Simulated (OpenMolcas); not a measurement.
## Single-point calculation of H$_{2}$S$_{2}$

- system: H$_{2}$S$_{2}$
- method: HF/STO-3G, RHF (OpenMolcas 26.06)

A bond length was changed on purpose from its optimised value.

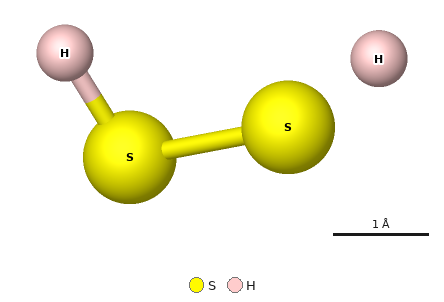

Figure 1. The input geometry (ball-and-stick view, seen at a tilt). Bond lengths as drawn: H–S 1.34 Å and S–S 2.05 Å.

## Input
```
* H2S2 Hartree-Fock

&GATEWAY
 BasLib=$CurrDir
 Coord
 4
 angstrom
 S       -0.568770      -0.300471      -1.112032
 S       -0.563900       0.928859       0.522588
 H        0.565490       0.133499      -1.677822
 H        0.143010      -0.127830       1.612990
 Basis=STO-3G
 Group=NoSym

&SEWARD

&SCF
 PrOrbitals=1 1
```

Hardware: 1 thread of Arm Neoverse V1, 24 GiB of memory available, shared host.

Launch command:
```bash
export MOLCAS_MEM=1860
pymolcas step1.input > step1.log
```

## Output
```
--- Start Module: gateway ---

                                              &GATEWAY

                       available to each process: 1.9 GB of memory, 1 thread

 Basis Set     1 Label: S.STO-3G
 Basis set is read from library:.
 basistype.tbl is not found

 Basis Set     2 Label: H.STO-3G
 Basis set is read from library:.
 basistype.tbl is not found

++    Symmetry information:
      ---------------------

                    Character Table for C1

                             E
                    a        1  x, y, xy, Rz, z, xz, Ry, yz, Rx, I
--

++    Basis set information:
      ----------------------

      Basis set label: S.STO-3G.........

      Electronic valence basis set:
      ------------------
      Associated Effective Charge  16.000000 au
      Associated Actual Charge     16.000000 au
      Nuclear Model: Point charge

      Shell  nPrim  nBasis  Cartesian Spherical Contaminant
         s       9       3        X
         p       6       2        X

      Basis set label: H.STO-3G.........

      Electronic valence basis set:
      ------------------
      Associated Effective Charge   1.000000 au
      Associated Actual Charge      1.000000 au
      Nuclear Model: Point charge

      Shell  nPrim  nBasis  Cartesian Spherical Contaminant
         s       3       1        X
--

++    Molecular structure info:
      -------------------------

                    ************************************************
                    **** Cartesian Coordinates / bohr, angstrom ****
                    ************************************************

     Center  Label                x              y              z                     x              y              z
        1      S1              -1.074820      -0.567808      -2.101436             -0.568770      -0.300471      -1.112032
        2      S2              -1.065617       1.755289       0.987548             -0.563900       0.928859       0.522588
        3      H3               1.068621       0.252277      -3.170624              0.565490       0.133499      -1.677822
        4      H4               0.270250      -0.241564       3.048109              0.143010      -0.127830       1.612990

                    ***************************************
                    *    InterNuclear Distances / bohr    *
                    ***************************************

               1 S1            2 S2            3 H3            4 H4
    1 S1       0.000000
    2 S2       3.865060        0.000000
    3 H3       2.531806        4.909625        0.000000
    4 H4       5.332304        3.165102        6.289191        0.000000

                    *******************************************
                    *    InterNuclear Distances / angstrom    *
                    *******************************************

               1 S1            2 S2            3 H3            4 H4
    1 S1       0.000000
    2 S2       2.045302        0.000000
    3 H3       1.339774        2.598061        0.000000
    4 H4       2.821734        1.674900        3.328096        0.000000
--

            Nuclear Potential Energy             84.02763776 au

--- Stop Module: gateway /rc=_RC_ALL_IS_WELL_ ---

--- Start Module: seward ---

                                              &SEWARD

                       available to each process: 1.9 GB of memory, 1 thread

               SEWARD will generate:
                  Multipole Moment integrals up to order  2
                  Kinetic Energy integrals
                  Nuclear Attraction integrals (point charge)
                  One-Electron Hamiltonian integrals
                  Velocity integrals
                  Orbital angular momentum around ( -1.0171   0.5758  -0.5418 )
                  Velocity quadrupole around ( -1.0171   0.5758  -0.5418 )
                  Two-Electron Repulsion integrals

                   Integrals are discarded if absolute value <: 1.00E-14
                   Integral cutoff threshold is set to       <: 1.00E-16

            Nuclear Potential Energy             84.02763776 au

      Basis set specifications :
      Symmetry species         a
      Basis functions           20

--- Stop Module: seward /rc=_RC_ALL_IS_WELL_ ---

--- Start Module: scf ---

                                                &SCF

                       available to each process: 1.9 GB of memory, 1 thread

++    Input section:
      --------------

      Header of the integral files:

      Cartesian coordinates in angstrom:
      -----------------------------------------------------
      No.  Label        X            Y            Z
      -----------------------------------------------------
       1   S1        -0.56877000  -0.30047100  -1.11203200
       2   S2        -0.56390000   0.92885900   0.52258800
       3   H3         0.56549000   0.13349900  -1.67782200
       4   H4         0.14301000  -0.12783000   1.61299000
      -----------------------------------------------------
      Nuclear repulsion energy =   84.02763776
--

++    Orbital specifications:
      -----------------------

      Symmetry species               1
                                     a
      Frozen orbitals                0
      Occupied orbitals             17
      Secondary orbitals             3
      Deleted orbitals               0
      Total number of orbitals      20
      Number of basis functions     20
--

      Molecular charge                           0.000

++    Optimization specifications:
      ----------------------------

      SCF Algorithm: Conventional
      Minimized density differences are used
      Number of density matrices in core                 5
      Maximum number of NDDO SCF iterations            400
      Maximum number of HF SCF iterations              400
      Threshold for SCF energy change             1.00E-09
      Threshold for density matrix                1.00E-04
      Threshold for Fock matrix                   1.50E-04
      Threshold for linear dependence             1.00E-09
      Threshold at which DIIS is turned on        1.50E-01
      Maximum depth in the DIIS procedure                5
      Maximum depth in the BFGS Hessian update          30
      Threshold at which QNR/C2DIIS is turned on  7.50E-02
      Threshold for Norm(delta) (QNR/C2DIIS)      1.00E-03
      All orbitals punched on: SCFORB
--

      Input vectors read from INPORB
      Orbital file label: *Guess orbitals

++ Convergence information
                                   SCF        iterations: Energy and convergence statistics

Iter     Tot. SCF        One-elec.       Two-elec.     Energy      Max Dij or  Max Fij      DNorm      TNorm      AccCon     Time
         Energy          Energy          Energy        Change      Delta Norm                                                in Sec.
   1  -787.392915613 -1262.519230946   391.098677575   0.00E+00    9.73E-02*   1.67E-01*    9.65E+00   1.08E+02   None         0.
   2  -787.439060583 -1262.861362657   391.394664316  -4.61E-02*   1.72E-02*   8.66E-03*    5.78E-01   1.08E+02   EDIIS        0.
   3  -787.440016710 -1262.852270147   391.384615680  -9.56E-04*   2.79E-03*   2.56E-03*    6.93E-02   1.08E+02   c2DIIS       0.
   4  -787.440073418 -1262.867919303   391.400208128  -5.67E-05*   1.17E-03*   4.52E-04*    1.60E-02   1.08E+02   QNRc2DIIS    0.
   5  -787.440075952 -1262.866720594   391.399006884  -2.53E-06*   8.87E-04    2.28E-04*    3.40E-03   1.08E+02   QNRc2DIIS    0.
   6  -787.440076532 -1262.867328548   391.399614258  -5.80E-07*   1.09E-04    3.41E-05     7.60E-04   1.08E+02   QNRc2DIIS    0.
   7  -787.440076550 -1262.867093670   391.399379362  -1.79E-08*   6.25E-05    1.07E-05     1.07E-04   1.08E+02   QNRc2DIIS    0.
   8  -787.440076553 -1262.867064301   391.399349990  -3.17E-09*   8.84E-06    1.99E-06     2.17E-05   1.08E+02   QNRc2DIIS    0.
   9  -787.440076553 -1262.867078780   391.399364469  -7.66E-11    1.07E-06    3.58E-07     6.78E-04   1.08E+02   QNRc2DIIS    0.

       Convergence after   9 Iterations
--

 *****************************************************************************************************************************
 *                                             SCF/KS-DFT Program, Final results                                             *
 *                                                       Final Results                                                       *
 *****************************************************************************************************************************

::    Total SCF energy                               -787.4400765534
      One-electron energy                           -1262.8670787801
      Two-electron energy                             391.3993644693
      Nuclear repulsion energy                         84.0276377574
      Kinetic energy (interpolated)                   778.2929799419
      Virial theorem                                    1.0117527677
      Total spin, S(S+1)                                0.0000000000
      Total spin, S                                     0.0000000000
      Max non-diagonal density matrix element           0.0000014878
      Max non-diagonal Fock matrix element              0.0000000956

      All orbitals with orbital energies smaller than  E(LUMO)+0.5 are printed

++    Molecular orbitals:
      -------------------

      Title: SCF orbitals

      Molecular orbitals for symmetry species 1: a

          Orbital            1         2         3         4         5         6         7         8         9        10
          Energy          -90.7510  -90.7505   -8.6583   -8.6562   -6.2904   -6.2886   -6.2869   -6.2865   -6.2836   -6.2835
          Occ. No.          2.0000    2.0000    2.0000    2.0000    2.0000    2.0000    2.0000    2.0000    2.0000    2.0000

          Orbital           11        12        13        14        15        16        17        18        19        20
          Energy           -0.9599   -0.7622   -0.4752   -0.4122   -0.3501   -0.2736   -0.2653    0.3080    0.3439    0.4914
          Occ. No.          2.0000    2.0000    2.0000    2.0000    2.0000    2.0000    2.0000    0.0000    0.0000    0.0000

--

++    Molecular charges:
      ------------------

      Mulliken charges per centre and basis function type
      ---------------------------------------------------

                S1      S2      H3      H4
      1s       5.8702  5.9069  1.0344  1.0502
      2px      3.3208  3.8153  0.0000  0.0000
      2pz      3.2024  2.9700  0.0000  0.0000
      2py      3.5735  3.2562  0.0000  0.0000
      Total   15.9669 15.9485  1.0344  1.0502

      N-E      0.0331  0.0515 -0.0344 -0.0502

      Total electronic charge=   34.000000

      Total            charge=   -0.000000
--

++    Molecular properties:
      ---------------------

      Charge (e):
                      =   -0.0000
      Dipole Moment (debye):
      Origin of the operator (angstrom)=   -0.5382    0.3047   -0.2867
                   X=  9.0731E-01               Y= -5.5989E-02               Z= -2.1944E-02           Total=  9.0930E-01
      Quadrupole Moment (debye*angstrom):
      Origin of the operator (angstrom)=   -0.5382    0.3047   -0.2867
                  XX= -2.3370E+01              XY= -3.3620E-01              XZ= -5.0638E-01              YY= -2.4628E+01
                  YZ= -1.0052E+00              ZZ= -2.2723E+01
      In traceless form (debye*angstrom)
                  XX=  3.0584E-01              XY= -5.0431E-01              XZ= -7.5957E-01              YY= -1.5819E+00
                  YZ= -1.5077E+00              ZZ=  1.2761E+00
--

--- Stop Module: scf /rc=_RC_ALL_IS_WELL_ ---

.##################.
.# Happy landing! #.
.##################.

    Timing: Wall=1.38 User=1.00 System=0.35
```

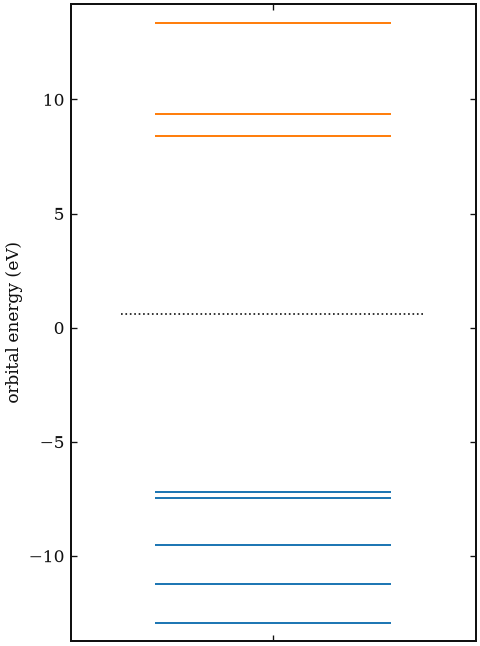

Figure 2. Orbital energies near the frontier; the dotted line parts filled from empty levels, and levels within 0.02 eV of each other stand side by side. Highest filled −7.22 eV, lowest empty 8.38 eV, 15.60 eV apart.

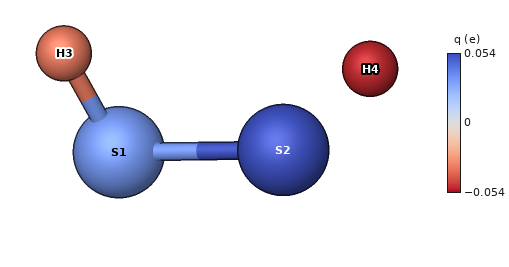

Figure 3. Mulliken charges, as the colour of each atom (ball-and-stick view, seen at a tilt; atoms are numbered from 1 in the order of the input). By element: S +0.03 to +0.05 and H −0.05 to −0.03 e.

## Results in brief

| quantity | value |
| --- | --- |
| outcome | converged |
| total energy | −787.440077 hartree |
| basis functions | 20 |
| HOMO | −7.22 eV |
| LUMO | 8.38 eV |
| dipole moment | 0.91 debye |
| wall time | 1.6 s |
| peak memory | 0.37 GiB |
